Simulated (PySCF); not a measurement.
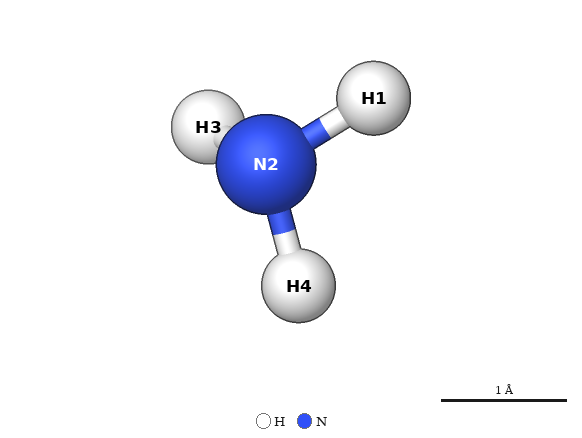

The atoms are numbered. The computed structure is the end point of a PBE0-D4/def2-TZVP optimisation. No frequency run is at hand to confirm it as a minimum.

Give the bond lengths.

```csv
bond,length (Å)
H1–N2,1.013
N2–H3,1.013
N2–H4,1.012
```

Timing: the PBE0-D4/def2-TZVP relaxation behind this (4 atoms in its input) needed 2.5 s on 4 threads of Arm Neoverse V1. The host was shared, so the time is rough.
